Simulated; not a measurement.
# Ba: a trial structure relaxed, part 2 of 3

Where does Ba go from the start given, graphite type (P6_3/mmc, No. 194)?

DFT r2SCAN, scalar-relativistic, plane waves, PAW.

## 3. A loose first relaxation

The input, input.yaml:

```yaml
crystal:
  lattice:
    - [4.9162652567, 0.0, 0.0]
    - [-2.4581326283, 4.257610604, 0.0]
    - [0.0, 0.0, 13.3898281381]
  atoms:
    - { symbol: Ba, position: [0.0, 0.0, 0.25] }
    - { symbol: Ba, position: [0.0, 0.0, 0.75] }
    - { symbol: Ba, position: [0.3333333333, 0.6666666667, 0.75] }
    - { symbol: Ba, position: [0.6666666667, 0.3333333333, 0.25] }
basis:
  ecutwfc: 500
kpoints:
  mp_grid: { grid: [6, 6, 2] }
hamiltonian:
  xc: r2scan
scf:
  occupations: { method: gaussian, width: 0.1 }
  lower_state_search: "off"
output:
  forces: true
  stress: true
  eigenvalues: true
relax:
  adjacent_minimum: "off"
  f_tol: 0.04
  max_steps: 70
  cell: { stress_tol: 0.4 }
```

The log of the run:

```text
Warning: RAYON_NUM_THREADS=1 ignored (pool sized by the plan → 1); use --threads N
Engine: dft, aarch64-unknown-linux-gnu
Pseudopotentials: kind: paw
Pseudopotential: Ba, paw, valence charge 10, recommended cutoff 500 eV (meta_gga), Ba.paw
Functional definition: r2SCAN
  parameter k0 = 0.174
  parameter k1 = 0.065
  parameter a1 = 4.9479
  exchange = r2scan_x(k0 = k0, k1 = k1, a1 = a1)
  correlation = r2scan_c
Crystal: 4 atoms, lattice volume = 280.270 Å³
Basis set: ecut = 500 eV, 7087 PW (Γ), exchange–correlation on 144×144×400 points (64 copies of the dense FFT grid, shifted against one another)
Bands: 24, of which v1, the nominal top of the filled ones, is band 20 counted from 1 (19 counted from 0)
Symmetry: 24 space group operations
Space group: P63/mmc (ITA 194), of the structure as read, at distance tolerance 6.5e-5 Å
k-points: 14 of 72
Non-local potential: Ba, projectors of the file, l = 0: 3, l = 1: 2, l = 2: 2, l = 3: 2
PAW form: soft (Blöchl's): semilocal exchange-correlation on the pseudo side does not see the compensation charge
PAW frozen core: Ba, regenerated for the run's functional (the file was generated under x = pbe(κ = 0.804, μ = 0.2195149727645171), c = pbe(β = 0.06672455060314922))
PAW one-centre angular grid: Ba, 302 points (default); XC on 160 Gauss nodes
Initial density: superposition of atomic densities (neutral atoms: chi_scale 0, normalization atom), corrected by the library's trained network
Initial wavefunctions: pseudopotential atomic-orbital guess
Functional: x = r2scan, c = r2scan; τ floored in thin density (d = 2e-4 eV/Å³)
SCF iter   1: F=-23849.317190 eV  HF=-23848.817822 eV  |F-HF|=4.99e-1  |Δ(HF+E_count)|=         —  Δρ=6.71e-3  dr2=4.37e-1  dr2_τ=3.34e-2  ethr=1.77e-3  ⟨swp⟩=9.9  Hψ=2298  notcnv=0
preconditioner: auto → LDOS  [metal: Δε(μ)=0.012 eV  Ē_g=1.408 eV  σ=0.100 eV  W_gap=0.07  n_scr=38 (ndim 8)  ℏωp=6.3 eV  f_vac=0.261  D(μ)=6.72/eV (n_scr^D=50)  β→1.0]
SCF iter   2: F=-23849.501080 eV  HF=-23849.508489 eV  |F-HF|=7.41e-3  |Δ(HF+E_count)|=   6.91e-1  Δρ=3.45e-3  dr2=8.24e-2  dr2_τ=1.92e-3  ethr=1.09e-3  ⟨swp⟩=3.0  Hψ=825  notcnv=0
SCF iter   3: F=-23849.508054 eV  HF=-23849.520864 eV  |F-HF|=1.28e-2  |Δ(HF+E_count)|=   1.24e-2  Δρ=1.31e-3  dr2=2.63e-2  dr2_τ=1.95e-4  ethr=2.06e-4  ⟨swp⟩=2.5  Hψ=593  notcnv=0
SCF iter   4: F=-23849.518010 eV  HF=-23849.517628 eV  |F-HF|=3.83e-4  |Δ(HF+E_count)|=   3.24e-3  Δρ=3.23e-4  dr2=5.04e-4  dr2_τ=2.10e-5  ethr=6.57e-5  ⟨swp⟩=3.1  Hψ=759  notcnv=0
SCF iter   5: F=-23849.518197 eV  HF=-23849.518197 eV  |F-HF|=9.62e-8  |Δ(HF+E_count)|=   5.69e-4  Δρ=7.09e-5  dr2=7.43e-5  dr2_τ=4.11e-7  ethr=1.26e-6  ⟨swp⟩=2.0  Hψ=625  notcnv=0
SCF iter   6: F=-23849.518203 eV  HF=-23849.518203 eV  |F-HF|=6.46e-7  |Δ(HF+E_count)|=   5.91e-6  Δρ=2.35e-5  dr2=6.13e-6  dr2_τ=1.19e-8  ethr=1.86e-7  ⟨swp⟩=2.4  Hψ=458  notcnv=0
SCF iter   7: F=-23849.518205 eV  HF=-23849.518205 eV  |F-HF|=1.65e-7  |Δ(HF+E_count)|=   1.91e-6  Δρ=5.76e-6  dr2=2.22e-7  dr2_τ=1.24e-9  ethr=1.53e-8  ⟨swp⟩=2.4  Hψ=520  notcnv=0
SCF iter   8: F=-23849.518205 eV  HF=-23849.518205 eV  |F-HF|=8.15e-10  |Δ(HF+E_count)|=   2.34e-7  Δρ=1.43e-6  dr2=1.51e-8  dr2_τ=2.37e-10  ethr=2.50e-10  ⟨swp⟩=8.1  Hψ=1768  notcnv=0
SCF 1 converged in 8 iterations: F = -23849.518205 eV  dr2 = 1.51e-8
relax step   1: F+E_penalty+E_count = -23849.51820498 eV  Δ(F+E_penalty+E_count) = +0.000e0 eV  max|allowed force component| = 5.551e-17 eV/Å  Δτ_max = 0.0000 Å  P = +6.152 GPa  Ω = 280.270 Å³  (8 SCF iters, dr2 threshold 1.00e-7 eV, accepted)
Crystal: 4 atoms, lattice volume = 305.716 Å³
Basis set: ecut = 500 eV, 7813 PW (Γ), exchange–correlation on 144×144×400 points (64 copies of the dense FFT grid, shifted against one another)
Initial density: handed on by an earlier stage of this run
Initial wavefunctions: those handed on with the density
iter 1 solved again at ethr=1.30e-3 eV; its pass at ethr=3.10e-3 eV (dr2=5.21e-1 eV) is discarded
SCF iter   1: F=-23850.513241 eV  HF=-23850.516981 eV  |F-HF|=3.74e-3  |Δ(HF+E_count)|=         —  Δρ=6.18e-3  dr2=5.25e-1  dr2_τ=7.01e-2  ethr=1.30e-3  ⟨swp⟩=1.0  Hψ=2440  notcnv=0
preconditioner: auto → LDOS  [metal: Δε(μ)=0.048 eV  Ē_g=1.250 eV  σ=0.100 eV  W_gap=0.26  n_scr=38 (ndim 8)  ℏωp=6.0 eV  f_vac=0.227  D(μ)=7.76/eV (n_scr^D=50)  β→1.0]
SCF iter   2: F=-23850.723335 eV  HF=-23850.716542 eV  |F-HF|=6.79e-3  |Δ(HF+E_count)|=   2.00e-1  Δρ=2.25e-3  dr2=2.61e-2  dr2_τ=1.22e-3  ethr=1.30e-3  ⟨swp⟩=3.7  Hψ=780  notcnv=0
SCF iter   3: F=-23850.729859 eV  HF=-23850.731556 eV  |F-HF|=1.70e-3  |Δ(HF+E_count)|=   1.50e-2  Δρ=7.75e-4  dr2=6.23e-3  dr2_τ=7.76e-5  ethr=6.54e-5  ⟨swp⟩=2.1  Hψ=682  notcnv=0
SCF iter   4: F=-23850.731565 eV  HF=-23850.731659 eV  |F-HF|=9.37e-5  |Δ(HF+E_count)|=   1.03e-4  Δρ=2.25e-4  dr2=7.71e-4  dr2_τ=2.15e-6  ethr=1.56e-5  ⟨swp⟩=2.4  Hψ=536  notcnv=0
SCF iter   5: F=-23850.731772 eV  HF=-23850.731751 eV  |F-HF|=2.06e-5  |Δ(HF+E_count)|=   9.23e-5  Δρ=5.65e-5  dr2=1.35e-5  dr2_τ=2.26e-7  ethr=1.93e-6  ⟨swp⟩=2.9  Hψ=689  notcnv=0
SCF iter   6: F=-23850.731765 eV  HF=-23850.731764 eV  |F-HF|=1.23e-6  |Δ(HF+E_count)|=   1.28e-5  Δρ=2.37e-5  dr2=3.01e-6  dr2_τ=3.69e-8  ethr=3.37e-8  ⟨swp⟩=2.3  Hψ=603  notcnv=0
SCF iter   7: F=-23850.731767 eV  HF=-23850.731767 eV  |F-HF|=3.91e-8  |Δ(HF+E_count)|=   2.90e-6  Δρ=4.55e-6  dr2=1.13e-7  dr2_τ=2.43e-9  ethr=1.00e-9  ⟨swp⟩=7.8  Hψ=2209  notcnv=0
SCF 2 converged in 7 iterations: F = -23850.731767 eV  dr2 = 1.13e-7
relax step   2: F+E_penalty+E_count = -23850.73176695 eV  Δ(F+E_penalty+E_count) = -1.214e0 eV  max|allowed force component| = 7.633e-17 eV/Å  Δτ_max = 0.0000 Å  P = +2.842 GPa  Ω = 305.716 Å³  energy of the carried Pulay correction = -3.621e-4 eV  (7 SCF iters, dr2 threshold 4.00e-7 eV, accepted)
Crystal: 4 atoms, lattice volume = 318.194 Å³
Basis set: ecut = 500 eV, 8063 PW (Γ), exchange–correlation on 144×144×400 points (64 copies of the dense FFT grid, shifted against one another)
iter 1 solved again at ethr=7.15e-4 eV; its pass at ethr=3.10e-3 eV (dr2=2.86e-1 eV) is discarded
SCF iter   1: F=-23851.384636 eV  HF=-23851.307301 eV  |F-HF|=7.73e-2  |Δ(HF+E_count)|=         —  Δρ=4.76e-3  dr2=2.94e-1  dr2_τ=4.83e-2  ethr=7.15e-4  ⟨swp⟩=1.1  Hψ=2553  notcnv=0
preconditioner: auto → Kerker (q_TF=auto, 1.931 Å⁻¹)  [metal: Δε(μ)=0.023 eV  Ē_g=1.162 eV  σ=0.100 eV  W_gap=0.13  n_scr=36 (ndim 8)  ℏωp=5.9 eV  f_vac=0.000  D(μ)=7.95/eV (n_scr^D=50)]
SCF iter   2: F=-23851.485189 eV  HF=-23851.509133 eV  |F-HF|=2.39e-2  |Δ(HF+E_count)|=   2.02e-1  Δρ=2.37e-3  dr2=7.92e-2  dr2_τ=6.25e-4  ethr=7.15e-4  ⟨swp⟩=2.8  Hψ=736  notcnv=0
SCF iter   3: F=-23851.502229 eV  HF=-23851.509188 eV  |F-HF|=6.96e-3  |Δ(HF+E_count)|=   5.45e-5  Δρ=1.01e-3  dr2=2.17e-2  dr2_τ=5.60e-5  ethr=1.98e-4  ⟨swp⟩=2.0  Hψ=471  notcnv=0
SCF iter   4: F=-23851.507043 eV  HF=-23851.507547 eV  |F-HF|=5.05e-4  |Δ(HF+E_count)|=   1.64e-3  Δρ=4.95e-4  dr2=5.33e-3  dr2_τ=1.28e-5  ethr=5.41e-5  ⟨swp⟩=1.9  Hψ=517  notcnv=0
SCF iter   5: F=-23851.508557 eV  HF=-23851.508371 eV  |F-HF|=1.86e-4  |Δ(HF+E_count)|=   8.24e-4  Δρ=1.74e-4  dr2=6.73e-4  dr2_τ=2.16e-6  ethr=1.33e-5  ⟨swp⟩=2.3  Hψ=580  notcnv=0
SCF iter   6: F=-23851.508960 eV  HF=-23851.508916 eV  |F-HF|=4.42e-5  |Δ(HF+E_count)|=   5.45e-4  Δρ=8.87e-5  dr2=5.05e-5  dr2_τ=5.35e-7  ethr=1.68e-6  ⟨swp⟩=3.1  Hψ=684  notcnv=0
SCF iter   7: F=-23851.509008 eV  HF=-23851.509009 eV  |F-HF|=8.81e-7  |Δ(HF+E_count)|=   9.34e-5  Δρ=6.03e-5  dr2=3.08e-5  dr2_τ=1.75e-7  ethr=1.26e-7  ⟨swp⟩=3.1  Hψ=632  notcnv=0
SCF iter   8: F=-23851.509025 eV  HF=-23851.509028 eV  |F-HF|=2.68e-6  |Δ(HF+E_count)|=   1.84e-5  Δρ=2.97e-5  dr2=9.67e-6  dr2_τ=4.07e-8  ethr=7.69e-8  ⟨swp⟩=3.1  Hψ=581  notcnv=0
SCF iter   9: F=-23851.509028 eV  HF=-23851.509028 eV  |F-HF|=1.18e-7  |Δ(HF+E_count)|=   5.54e-7  Δρ=7.00e-6  dr2=6.30e-7  dr2_τ=2.64e-9  ethr=2.42e-8  ⟨swp⟩=2.1  Hψ=418  notcnv=0
SCF iter  10: F=-23851.509030 eV  HF=-23851.509030 eV  |F-HF|=1.07e-8  |Δ(HF+E_count)|=   1.38e-6  Δρ=1.13e-6  dr2=6.56e-9  dr2_τ=1.12e-10  ethr=1.00e-9  ⟨swp⟩=11.9  Hψ=2221  notcnv=0
SCF 3 converged in 10 iterations: F = -23851.509030 eV  dr2 = 6.56e-9
relax step   3: F+E_penalty+E_count = -23851.50902961 eV  Δ(F+E_penalty+E_count) = -7.773e-1 eV  max|allowed force component| = 7.401e-17 eV/Å  Δτ_max = 0.0000 Å  P = +1.096 GPa  Ω = 318.194 Å³  energy of the carried Pulay correction = -6.571e-4 eV  (10 SCF iters, dr2 threshold 4.00e-7 eV, accepted)
[... from here on, the SCF cycles and remarks between the steps are left out ...]
relax step   4: F+E_penalty+E_count = -23851.99281140 eV  Δ(F+E_penalty+E_count) = -4.838e-1 eV  max|allowed force component| = 9.368e-17 eV/Å  Δτ_max = 0.0000 Å  P = +0.490 GPa  Ω = 318.538 Å³  energy of the carried Pulay correction = -8.011e-4 eV  (9 SCF iters, dr2 threshold 4.00e-7 eV, accepted)
relax step   5: F+E_penalty+E_count = -23852.45490183 eV  Δ(F+E_penalty+E_count) = -4.621e-1 eV  max|allowed force component| = 6.592e-17 eV/Å  Δτ_max = 0.0000 Å  P = +0.163 GPa  Ω = 313.041 Å³  energy of the carried Pulay correction = -8.692e-4 eV  (7 SCF iters, dr2 threshold 4.00e-7 eV, accepted)
relax step   6: F+E_penalty+E_count = -23852.93382297 eV  Δ(F+E_penalty+E_count) = -4.789e-1 eV  max|allowed force component| = 2.660e-17 eV/Å  Δτ_max = 0.0000 Å  P = -0.129 GPa  Ω = 304.239 Å³  energy of the carried Pulay correction = -8.911e-4 eV  (7 SCF iters, dr2 threshold 4.00e-7 eV, accepted)
relax step   7: F+E_penalty+E_count = -23853.45391893 eV  Δ(F+E_penalty+E_count) = -5.201e-1 eV  max|allowed force component| = 3.007e-17 eV/Å  Δτ_max = 0.0000 Å  P = -0.421 GPa  Ω = 293.495 Å³  energy of the carried Pulay correction = -8.837e-4 eV  (7 SCF iters, dr2 threshold 4.00e-7 eV, accepted)
relax step   8: F+E_penalty+E_count = -23854.00870850 eV  Δ(F+E_penalty+E_count) = -5.548e-1 eV  max|allowed force component| = 1.619e-17 eV/Å  Δτ_max = 0.0000 Å  P = -0.670 GPa  Ω = 280.282 Å³  energy of the carried Pulay correction = -8.329e-4 eV  (8 SCF iters, dr2 threshold 4.00e-7 eV, accepted)
relax step   9: F+E_penalty+E_count = -23854.58776121 eV  Δ(F+E_penalty+E_count) = -5.791e-1 eV  max|allowed force component| = 3.506e-18 eV/Å  Δτ_max = 0.0000 Å  P = -0.707 GPa  Ω = 264.906 Å³  energy of the carried Pulay correction = -7.398e-4 eV  (8 SCF iters, dr2 threshold 4.00e-7 eV, accepted)
relax step  10: F+E_penalty+E_count = -23855.15042184 eV  Δ(F+E_penalty+E_count) = -5.627e-1 eV  max|allowed force component| = 2.082e-17 eV/Å  Δτ_max = 0.0000 Å  P = -0.524 GPa  Ω = 248.316 Å³  energy of the carried Pulay correction = -6.145e-4 eV  (8 SCF iters, dr2 threshold 4.00e-7 eV, accepted)
relax step  11: F+E_penalty+E_count = -23855.63959868 eV  Δ(F+E_penalty+E_count) = -4.892e-1 eV  max|allowed force component| = 3.166e-17 eV/Å  Δτ_max = 0.0000 Å  P = -0.061 GPa  Ω = 234.281 Å³  energy of the carried Pulay correction = -5.272e-4 eV  (8 SCF iters, dr2 threshold 4.00e-7 eV, accepted)
relax step  12: F+E_penalty+E_count = -23855.91012434 eV  Δ(F+E_penalty+E_count) = -2.705e-1 eV  max|allowed force component| = 7.286e-17 eV/Å  Δτ_max = 0.0000 Å  P = +0.262 GPa  Ω = 235.677 Å³  energy of the carried Pulay correction = -6.942e-4 eV  (7 SCF iters, dr2 threshold 4.00e-7 eV, accepted)
relax step  13: F+E_penalty+E_count = -23855.95286302 eV  Δ(F+E_penalty+E_count) = -4.274e-2 eV  max|allowed force component| = 3.874e-17 eV/Å  Δτ_max = 0.0000 Å  P = +0.049 GPa  Ω = 246.724 Å³  energy of the carried Pulay correction = -9.426e-4 eV  (7 SCF iters, dr2 threshold 4.00e-7 eV, accepted)
Basis set: ecut = 500 eV, 6199 PW (Γ), exchange–correlation on 192×192×200 points (64 copies of the dense FFT grid, shifted against one another)
Initial wavefunctions: pseudopotential atomic-orbital guess (no wavefunctions were taken with the density)
iter 1 solved again at ethr=6.15e-7 eV; its pass at ethr=3.10e-3 eV (dr2=2.46e-4 eV) is discarded
SCF iter   1: F=-23855.987977 eV  HF=-23855.987298 eV  |F-HF|=6.79e-4  |Δ(HF+E_count)|=         —  Δρ=6.46e-4  dr2=1.43e-4  dr2_τ=3.06e-4  ethr=6.15e-7  ⟨swp⟩=3.7  Hψ=3192  notcnv=0
preconditioner: auto → Kerker (q_TF=auto, 2.015 Å⁻¹)  [metal: Δε(μ)=0.085 eV  Ē_g=1.277 eV  σ=0.100 eV  W_gap=0.39  n_scr=28 (ndim 8)  ℏωp=6.7 eV  f_vac=0.000  D(μ)=5.22/eV (n_scr^D=28)]
SCF iter   2: F=-23855.988014 eV  HF=-23855.987850 eV  |F-HF|=1.64e-4  |Δ(HF+E_count)|=   5.52e-4  Δρ=3.54e-4  dr2=4.68e-5  dr2_τ=6.15e-5  ethr=3.58e-7  ⟨swp⟩=2.0  Hψ=661  notcnv=0
SCF iter   3: F=-23855.988028 eV  HF=-23855.988027 eV  |F-HF|=7.30e-7  |Δ(HF+E_count)|=   1.77e-4  Δρ=1.38e-5  dr2=8.21e-7  dr2_τ=4.23e-8  ethr=1.17e-7  ⟨swp⟩=2.0  Hψ=672  notcnv=0
SCF iter   4: F=-23855.988027 eV  HF=-23855.988027 eV  |F-HF|=1.13e-8  |Δ(HF+E_count)|=   5.25e-7  Δρ=4.12e-6  dr2=1.31e-7  dr2_τ=3.21e-9  ethr=2.05e-9  ⟨swp⟩=2.0  Hψ=621  notcnv=0
SCF iter   5: F=-23855.988027 eV  HF=-23855.988027 eV  |F-HF|=7.92e-9  |Δ(HF+E_count)|=   2.66e-8  Δρ=1.64e-6  dr2=2.20e-8  dr2_τ=3.80e-10  ethr=3.27e-10  ⟨swp⟩=3.0  Hψ=602  notcnv=0
SCF iter   6: F=-23855.988027 eV  HF=-23855.988027 eV  |F-HF|=7.20e-10  |Δ(HF+E_count)|=   1.20e-8  Δρ=5.07e-7  dr2=1.37e-9  dr2_τ=2.50e-11  ethr=6.40e-12  ⟨swp⟩=4.2  Hψ=1590  notcnv=0
SCF 14 converged in 6 iterations: F = -23855.988027 eV  dr2 = 1.37e-9
relax step  14: F+E_penalty+E_count = -23855.98802739 eV  Δ(F+E_penalty+E_count) = -3.516e-2 eV  max|allowed force component| = 4.163e-17 eV/Å  Δτ_max = 0.0000 Å  P = +0.232 GPa  Ω = 246.724 Å³  stress off target by 3.47e-1 GPa  SCF on the basis re-selected at this cell (its energy is not comparable with the rows above)  (6 SCF iters)
basis re-selected at this cell: Δ(F+E_penalty+E_count) = -3.516e-2 eV, ΔP = +0.183 GPa vs the last step (what re-selecting the basis moved, of the pressure what is left beyond the Pulay correction that the steps carried, after the strain that the cell walked since its last selection, with what the two solves' SCF thresholds leave and, on support functions, any second-order correction that the steps lacked; it is no measure of the basis error at this ecutwfc). The dense FFT grid was sized anew with the basis: this SCF ran on 48×48×50 points, the steps before it on 36×36×100, so part of this shift can come from that change (see relax.cell in the input reference). This SCF's stress stands 3.47e-1 GPa from its target on what of the cell is left free (relax.cell.stress_tol is 4.00e-1 GPa) and its largest allowed force component is 4.16e-17 eV/Å (relax.f_tol is 4.00e-2 eV/Å): within both
SCF converged after 6 iterations
Free energy (F): -23855.988027 eV
Harris-Foulkes:  -23855.988027 eV  (|F-HF|=7.20e-10)
Internal energy: -23855.961938 eV  (E = F + TS)
E sigma→0 (E₀):  -23855.974983 eV
Entropy (-TS):   -0.026090 eV (-6.522 meV/atom)
Fermi energy:    5.882760 eV
--- Per-component energies (eV) ---
  E_band       = -365.750564
  E_kinetic    = 669.812162
  E_local      = -1647.959019  (includes V_loc(G=0)·N_el)
  E_nonlocal   = 224.286150
  E_hartree    = 541.351798
  E_xc         = -621.990658
  E_vxc        = -582.090211  (∫ρ·V_xc dr)
  E_paw        = -21006.715076  (= ΣΔE_a)
  E_vpaw       = -141.517745  (= ΣTr[D̂ρ^β])
  E_aug_tail   = -0.000003  (compensation charges beyond the density's cutoff)
  E_vtau       = 29.014764  (kinetic-family band-sum trace: ∫τ·v_τ [+ j·A + Jᵃ·Aᵃ] dr)
  E_ewald      = -2015.028956
  E_core_change = 0.281664  (= ΣΔE_core)
  E_smearing   = -0.026090  (= −TS)
  E_closure    = 0.000000  (closes the sum)
  Σ components = -23855.988027   (vs F -23855.988027, Δ=0.00e0)
--- Forces (eV/Å), atoms counted from 1 ---
  atom   1  Ba    -0.00000000    -0.00000000     0.00000000
  atom   2  Ba     0.00000000     0.00000000     0.00000000
  atom   3  Ba    -0.00000000    -0.00000000     0.00000000
  atom   4  Ba     0.00000000     0.00000000     0.00000000
  max |Σ_I F_I| component: 6.94e-18 eV/Å
--- Stress (GPa, compression-positive) ---
        0.346965       0.000000       0.000000
        0.000000       0.346965       0.000000
        0.000000       0.000000       0.002188
  P = ⅓ Tr σ = 0.2320 GPa (2.320 kbar)
--- Band table (eV; the first three rows and the last of 14) ---
  k-point 0: bands = ["-24.2881", "-24.2504", "-24.0754", "-23.7761", "-10.0370", "-9.3950", "-9.3950", "-9.2781", "-9.2781", "-8.9129", "-8.8442", "-8.6637", "-8.6637", "-8.4801", "-8.4801", "-7.7334", "3.3774", "5.5066", "5.5066", "5.7403", "6.2392", "6.6477", "6.6477", "7.1585"]
  k-point 1: bands = ["-24.2633", "-24.2633", "-23.9366", "-23.9366", "-9.3248", "-9.3248", "-9.3248", "-9.3248", "-9.0537", "-9.0537", "-8.8195", "-8.8195", "-8.5891", "-8.5891", "-8.5891", "-8.5891", "4.4937", "4.4937", "6.1379", "6.1379", "6.1379", "6.1379", "7.4150", "7.4150"]
  k-point 2: bands = ["-24.2801", "-24.2482", "-24.0833", "-23.7792", "-10.0334", "-9.4233", "-9.3755", "-9.2746", "-9.2363", "-8.9122", "-8.8489", "-8.7101", "-8.6512", "-8.5008", "-8.4614", "-7.7343", "3.5946", "5.3707", "5.4130", "5.8834", "6.2090", "6.2565", "6.6097", "6.8376"]
  k-point 13: bands = ["-24.2425", "-24.2425", "-23.9593", "-23.9593", "-9.4174", "-9.4174", "-9.1035", "-9.1035", "-8.9795", "-8.9795", "-8.8826", "-8.8826", "-8.8295", "-8.8295", "-8.4874", "-8.4874", "5.4032", "5.4032", "5.4794", "5.4794", "6.1046", "6.1046", "6.9152", "6.9152"]
--- Relaxed structure (13 steps of the walk, 13 accepted, 1 SCFs on fresh bases) ---
  F+E_penalty+E_count = -23855.98802739 eV   max|allowed force component| = 4.163e-17 eV/Å   (the final SCF, on the basis selected at the relaxed cell)
  cell:  # Å, volume = 246.7241 Å³
    - [6.500808554657771, -3.817160314927475e-11, 0.0]
    - [-3.250404277295828, 5.629865353491916, 0.0]
    - [0.0, 0.0, 6.74134018135233]
  atoms:
    - { symbol: Ba, position: [4.404560217961512e-34, 2.2911996171719302e-33, 0.24999999999999992] }
    - { symbol: Ba, position: [-1.0497412302143816e-33, -1.9689002777120903e-33, 0.7499999999999998] }
    - { symbol: Ba, position: [0.33333333333333326, 0.6666666666666665, 0.7499999999999998] }
    - { symbol: Ba, position: [0.6666666666666667, 0.33333333333333326, 0.24999999999999992] }
```

Run time: 5.8 min. Hardware: 1 thread of an Arm CPU, shared host; peak memory 1.1 GiB.

Step by step:

| step | energy from step 1 (eV/cell) | largest force component (eV/Å) | pressure (GPa) | volume (Å³) |
| --- | --- | --- | --- | --- |
| 1 | 0.0000 | 0.0000 | 6.15 | 280.27 |
| 2 | -1.2136 | 0.0000 | 2.84 | 305.72 |
| 3 | -1.9908 | 0.0000 | 1.10 | 318.19 |
| 4 | -2.4746 | 0.0000 | 0.49 | 318.54 |
| 5 | -2.9367 | 0.0000 | 0.16 | 313.04 |
| 6 | -3.4156 | 0.0000 | -0.13 | 304.24 |
| 7 | -3.9357 | 0.0000 | -0.42 | 293.50 |
| 8 | -4.4905 | 0.0000 | -0.67 | 280.28 |
| 9 | -5.0696 | 0.0000 | -0.71 | 264.91 |
| 10 | -5.6322 | 0.0000 | -0.52 | 248.32 |
| 11 | -6.1214 | 0.0000 | -0.06 | 234.28 |
| 12 | -6.3919 | 0.0000 | 0.26 | 235.68 |
| 13 | -6.4347 | 0.0000 | 0.05 | 246.72 |
| 14 | -6.4698 | 0.0000 | 0.23 | 246.72 |

Step 1 is the start. Step 14 repeats the geometry before it on a plane-wave basis chosen anew for that cell, so its energy need not be comparable with the rows above.

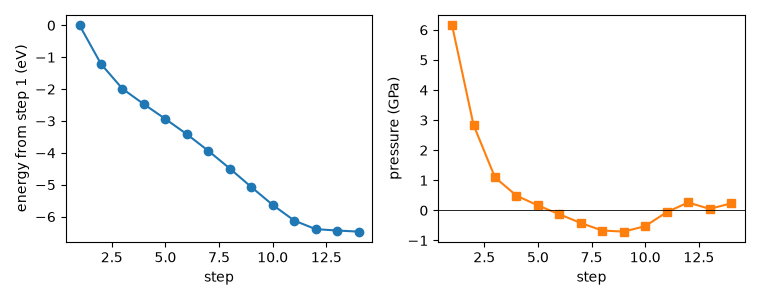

Energy and pressure along the relaxation.

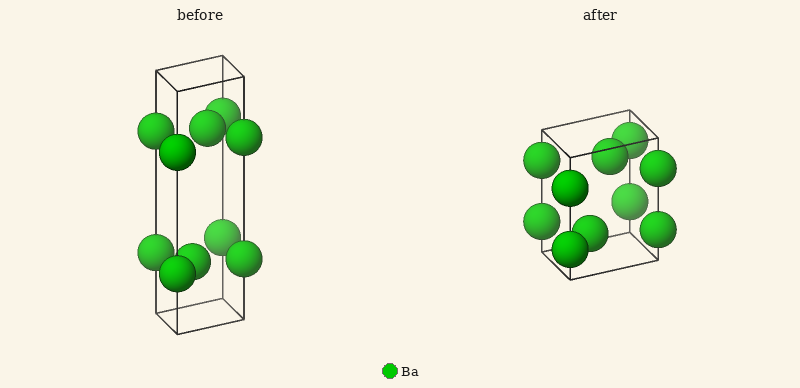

The structure before (left) and after (right) the relaxation, drawn at the same scale.

|  | before | after | change |
| --- | --- | --- | --- |
| a (Å) | 4.916 | 6.501 | +32.2 % |
| b (Å) | 4.916 | 6.501 | +32.2 % |
| c (Å) | 13.390 | 6.741 | -49.7 % |
| volume (Å³/atom) | 70.07 | 61.68 | -12.0 % |
| shortest distance (Å) | 2.838 | 3.371 | +18.8 % |
| space group (0.01 Å) | P6_3/mmc | P6_3/mmc | same |

Forces and stress were held to the start's 24 operations: a distortion of lower symmetry was not tested.

(Continued in part 3 of 3.)
